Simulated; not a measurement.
**FGaH4OSi2: density, localisation and related maps**

```yaml
atoms:
  - { symbol: F, position_ang: [0.7017, 3.4548, 1.5051] }
  - { symbol: Ga, position_ang: [2.8229, -1.6386, -1.3936] }
  - { symbol: O, position_ang: [1.9538, -0.6558, -0.1438] }
  - { symbol: Si, position_ang: [1.4408, 2.4700, 0.4292] }
  - { symbol: Si, position_ang: [1.1632, 0.2168, 1.0195] }
  - { symbol: H, position_ang: [0.8577, 2.7448, -0.9205] }
  - { symbol: H, position_ang: [2.8902, 2.8376, 0.3906] }
  - { symbol: H, position_ang: [1.7373, -0.0407, 2.3788] }
  - { symbol: H, position_ang: [-0.2920, -0.1342, 1.0694] }
```

Geometry: PBE0-D3(BJ)/def2-SVP.

Theory: isolated molecule in a Gaussian basis; Kohn-Sham density functional theory, functional PBE0.

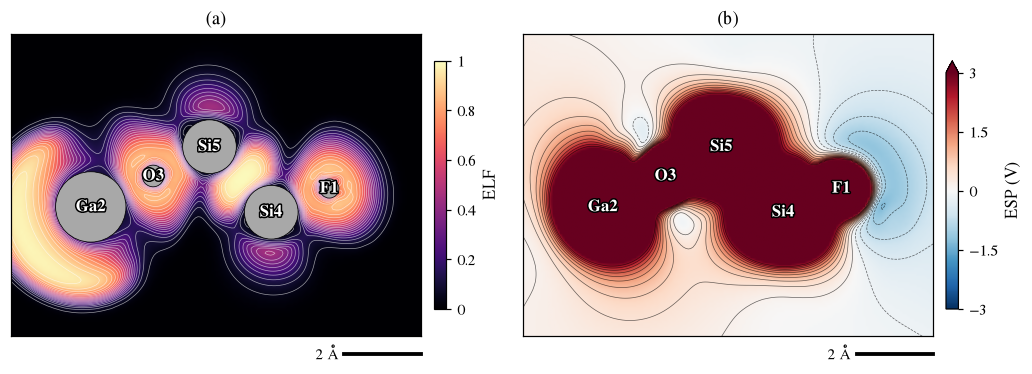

Figure 1. (a) electron localisation function; (b) electrostatic potential on the plane of atoms O3, Si5 and Si4. Grey discs cover the atomic cores in the ELF map.

Read the bonding off the picture.

Answer.
- The section cuts through F, Ga, O and Si sites.
- Si–F (1.64 Å): the ELF peaks at about 0.85 in the valence shell of F, 0.6 Å from its nucleus, and is about 0.55 at the midpoint.
- Si–O (1.66 Å): the ELF peaks at about 0.85 between the atoms: a polar covalent bond.
- Ga–O (1.81 Å): the ELF peaks at about 0.80 in the valence shell of O, 0.5 Å from its nucleus, and is about 0.20 at the midpoint.
- Si–Si (2.35 Å): the ELF peaks at about 1 between the atoms (localised, covalent bonding).
- The ELF also peaks beside F1, away from the bonds: lone-pair regions.
- In this plane, outside the dense part of the molecule, the potential is most negative (−1.3 V) near F1.

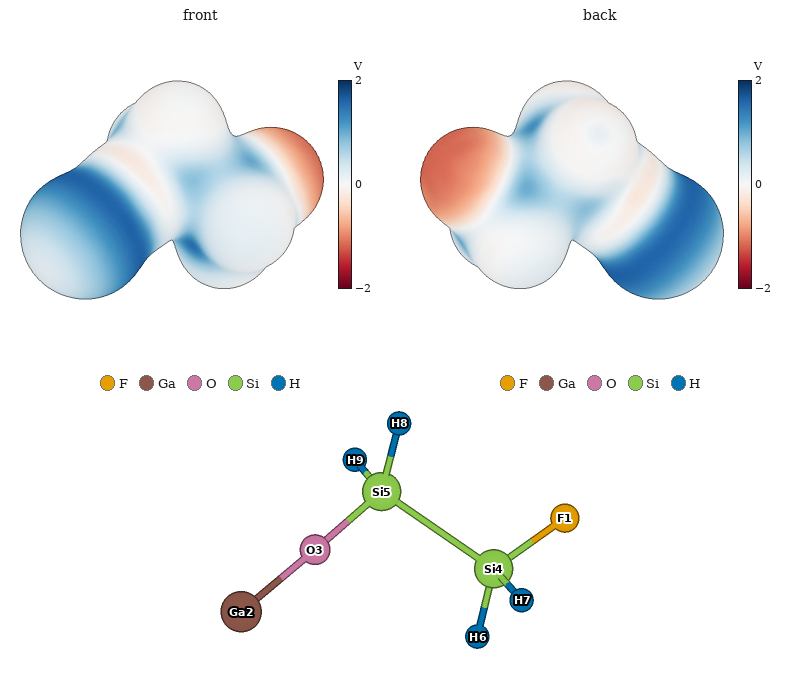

Figure 2. The molecular electrostatic potential painted on the density surface at 0.002 e/bohr³, seen from the front and from behind; the colour scale runs from red (negative) to blue (positive). The bare structure is drawn below in the same view.

Describe the electrostatic potential map.

Answer. The most negative region (about −1.1 V, or −25 kcal/mol for a unit charge) lies over F1, the most positive (about +1.6 V, or +37 kcal/mol for a unit charge) over Ga2.

How polar is the molecule by this calculation?

Answer. Its dipole moment is 3.11 D.

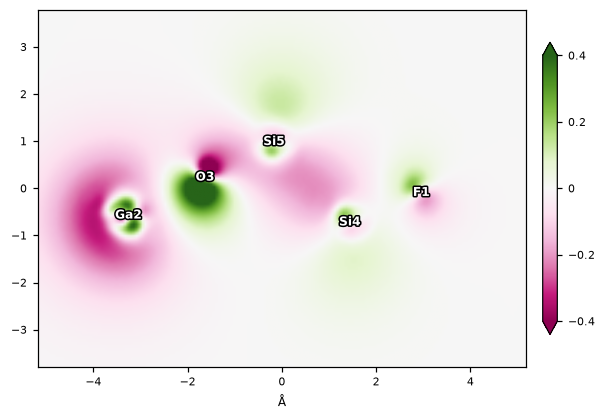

Figure 3. The HOMO−1 on the plane of atoms F1, Si4 and Si5 (values in Å⁻³ᐟ²; the overall sign is arbitrary).

Describe this orbital and give its energy.

Answer. It lies mainly on Ga2 (about 60 %), O3 (about 15 %), Si5 (about 10 %) and Si4 (about 5 %). Its energy is −7.85 eV.

Time and hardware: the run behind this (9 atoms in its input) took 7.5 s of wall time on 2 threads of Intel Xeon 6975P-C (Granite Rapids). The command was `dft run input.yaml --threads 2 --pin off --max-ram 4350MiB --events-out events.jsonl --progress --plain --runs-dir runs`. The host was shared with other jobs. The program was a development build.
